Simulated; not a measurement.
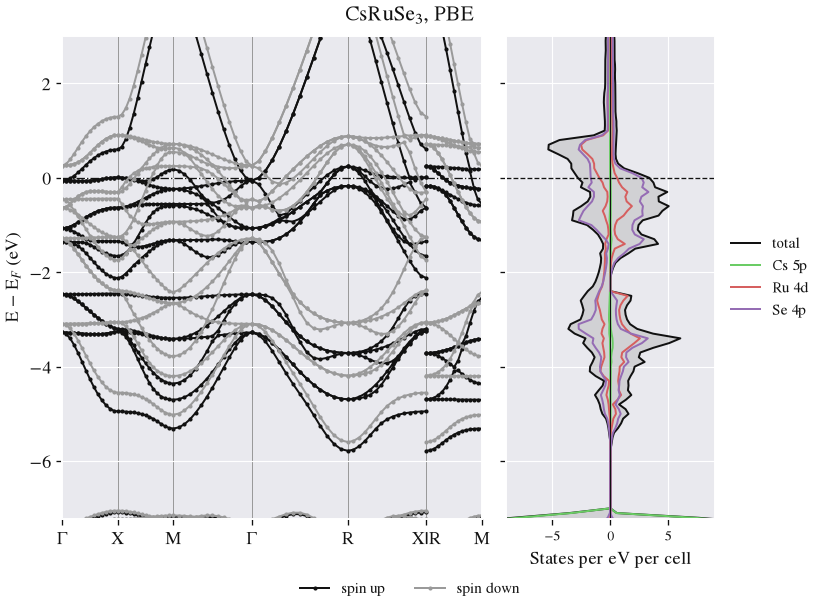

Band structure and density of states. Energies are counted from the Fermi level. The partial curves are projected on Löwdin-orthogonalised atomic shells. Spin-down states are drawn negative.

Calculation on CsRuSe3, space group Pm-3m (No. 221), 5 atoms in the cell; a = 5.11 Å, b = 5.11 Å, c = 5.11 Å, α = 90.00°, β = 90.00°, γ = 90.00°.

Method: DFT PBE, scalar-relativistic, plane waves, PAW, spin-polarised, 8×8×8 k mesh, 420 eV cutoff, Gaussian smearing of 0.1 eV.

Question: Is there a gap at the Fermi level?

Answer: A metal: bands cross the Fermi level along this path.

Question: Is the cell magnetic? Give the net moment.

Answer: The two spin channels differ: the cell has a net moment of 3.0 μB, with spin up in the majority.

Question: Where is the centre of the Ru 4d band?

Answer: Over the range shown, the centre of the Ru 4d weight lies 1.6 eV below the Fermi level, and about 70 % of the shell is filled. The centres of the two spins are 1.1 eV apart (the exchange splitting).

Question: What is the density of states at the Fermi level?

Answer: The density of states at the Fermi level is about 5.7 per eV and cell (mean within 0.25 eV), or 1.1 per atom.

Question: Which states dominate at the Fermi level?

Answer: By projected weight, the states within 0.3 eV of the Fermi level are Se 4p (70 %) and Ru 4d (25 %).

The structure is an invented one, so it need not be a known or stable phase.

Time and hardware: the run behind this (5 atoms in its input, 3 SCF iterations) needed 2.5 min of wall time on one thread of Intel Xeon Platinum 8259CL (Skylake/Cascade Lake), with a peak memory of 0.81 GiB. Launch command: `dft run input.yaml --threads 1 --pin off --max-ram 2048MiB --backend cpu --events-out ev --progress --plain --runs-dir out`. The host was shared with other jobs. The program was a development build.
